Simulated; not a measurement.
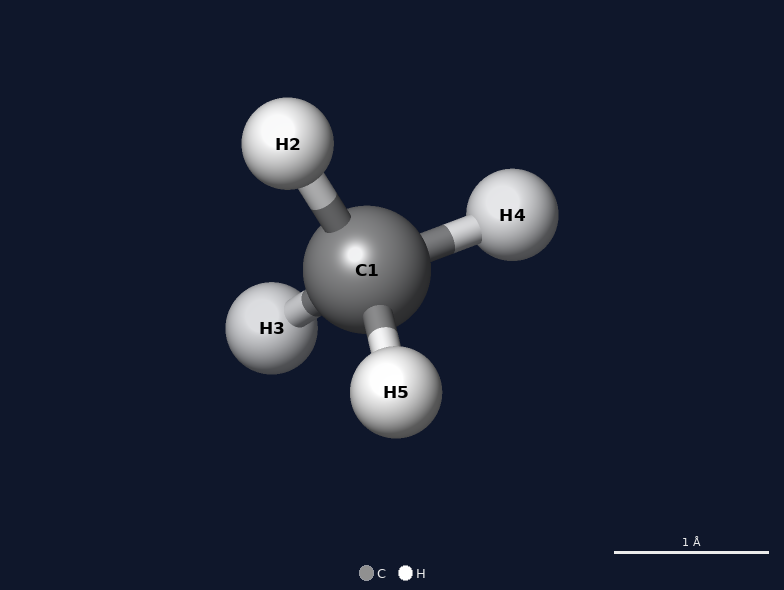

Atoms carry their numbers in the input. Computed geometry: PBE0-D4/def2-TZVP optimisation.

Estimate the angles H2–C1–H3.

```csv
angle,degrees
H2–C1–H3,109.5
```

Run time: a run of the PBE0-D4/def2-TZVP relaxation behind this (5 atoms in its input) took 0.7 s of wall time on 4 threads of Arm Neoverse V2. The host was shared, so the time is rough. The program was a development build.
